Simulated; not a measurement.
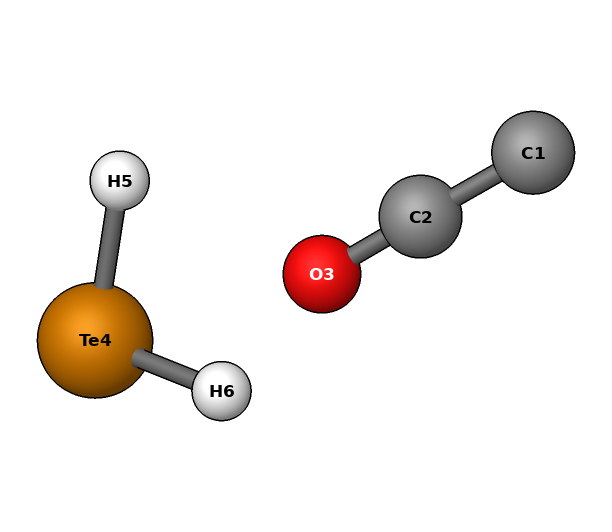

The questions are on Mulliken charges. The geometry was computed by an optimisation with PBE-D4/def2-SVP. No frequency run is at hand to confirm it as a minimum. Properties computed with RKS PBE-D4/def2-SVP, core potentials on Te.

Which atom carries the highest charge (most positive or least negative)?

Answer. Te4 (0.14 e).

And the lowest?

Answer. C1 (−0.30 e).

Give the Mulliken charges atom by atom.

| atom | value (e) |
| --- | --- |
| C1 | −0.30 |
| C2 | 0.13 |
| O3 | −0.08 |
| Te4 | 0.14 |
| H5 | 0.06 |
| H6 | 0.06 |

Mulliken values depend strongly on the basis set and can even reverse the polarity of a bond.

Cost: the run behind this (6 atoms in its input) needed 49 s (wall time) on 2 threads of Intel Xeon Platinum 8259CL. The host was shared, and the program was a development build.
